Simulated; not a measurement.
# Relaxation around a Si vacancy in SiC

A Si vacancy in SiC, a crystal with space group F4̄3m: neutral, in a supercell of 127 atoms whose total spin moment was set to 2 μB. The atoms were relaxed with r²SCAN.

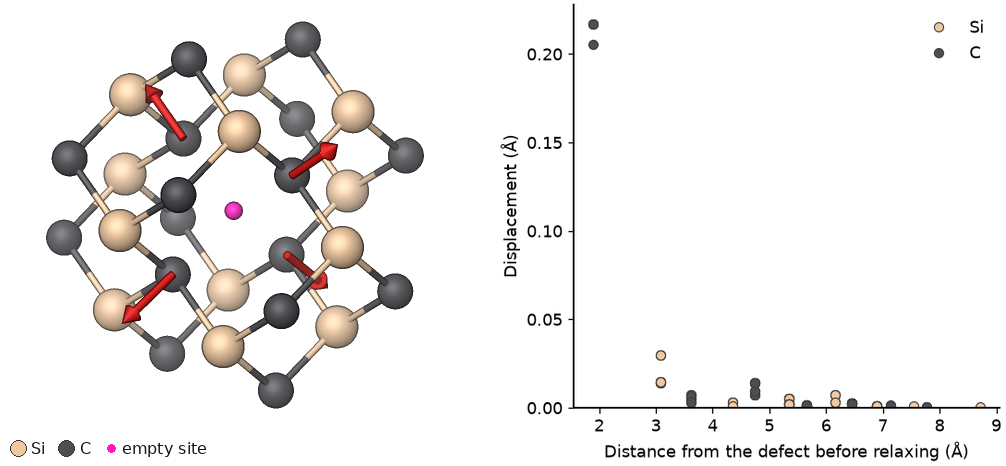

Left: the surroundings of the defect before relaxing, with arrows 7 times as long as the displacements. Right: how far each atom moves.

The nearest neighbours of the empty site are four C. Their distance from it grows from 1.89 to 2.10 Å on average. The largest displacement is 0.22 Å; beyond 6.2 Å, half the shortest distance between a defect and its periodic image, no atom moves by more than 0.01 Å.

Measured cost: 9.5 s on 1 × NVIDIA GB200 (shared by up to 2 runs) with 32 threads of Arm Neoverse V2, shared host (relaxation of atoms, r2SCAN, spin-polarised, Si63C64, 127 atoms, k-mesh 1×1×1, cutoff 500 eV).
